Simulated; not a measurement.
# Relaxation around an O interstitial in GaN

An O interstitial in GaN, a crystal with space group F4̄3m: charge state −1, in a supercell of 55 atoms whose total spin moment was set to 1 μB. The atoms were relaxed with r²SCAN.

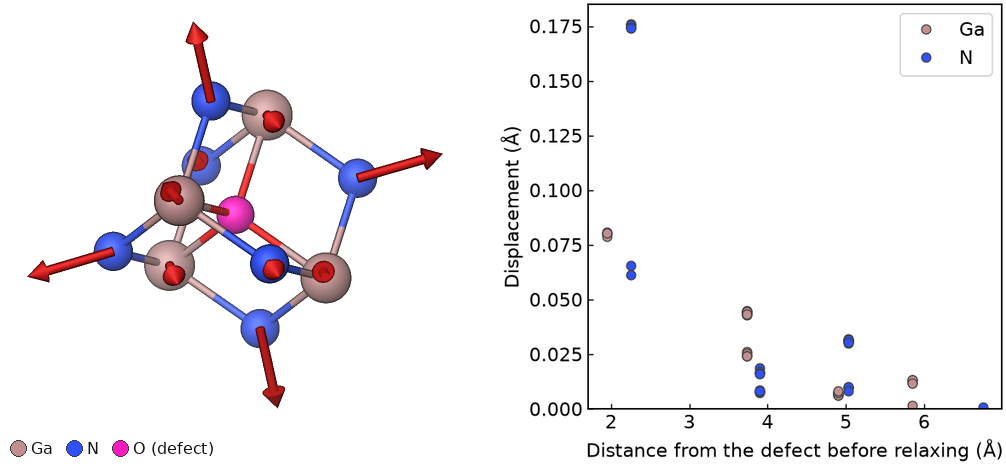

Left: the surroundings of the defect before relaxing, with arrows 9 times as long as the displacements. Right: how far each other atom moves.

The nearest neighbours of the O atom are four Ga. Their distance from it shrinks from 1.95 to 1.91 Å on average. Most of their motion is sideways. The largest displacement of another atom is 0.18 Å; beyond 4.8 Å, half the shortest distance between a defect and its periodic image, no atom moves by more than 0.04 Å.

Measured cost: 27 min on 4 threads of Arm Neoverse N1, shared host (relaxation of atoms, r2SCAN, spin-polarised, Ga27N27O, 55 atoms, charge -1, k-mesh 2×2×2, cutoff 500 eV).
